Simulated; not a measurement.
# Structure of GaAs

GaAs (space group Fm3̄m, No. 225), a = 5.392 Å. Cell and atoms were relaxed with PBE.

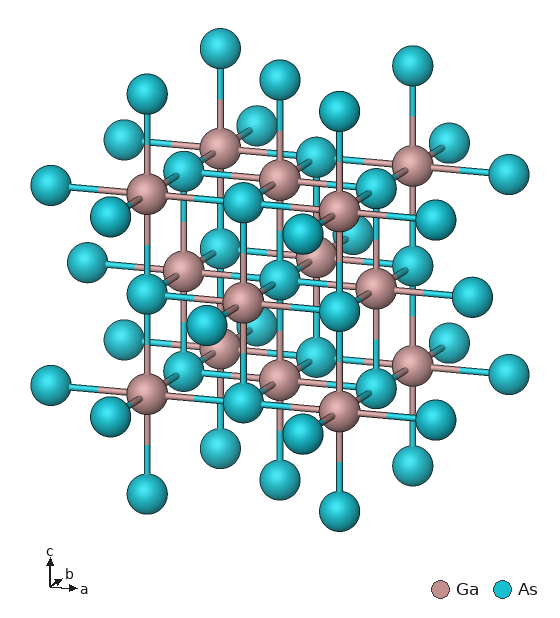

Atoms beyond the cell are drawn where they complete the neighbours of those inside.

**How many As atoms surround each Ga, and how are they arranged?** Six As, at the corners of a regular octahedron, 2.70 Å away.

**And seen from As: to which atoms is it bound?** To six Ga.

**Which formula do these two numbers give?** Each Ga has 6 bonds to As and each As has 6 to Ga, so there is 6/6 = 1 As for each Ga: GaAs.

The structure was constructed for the calculation and doesn't come from an experiment.

Measured cost: 3.2 s on 4 threads of AMD EPYC 9R14 (Zen 4), shared host (cell relaxation, PBE, GaAs, 2 atoms, k-mesh 14×14×14, cutoff 420 eV).
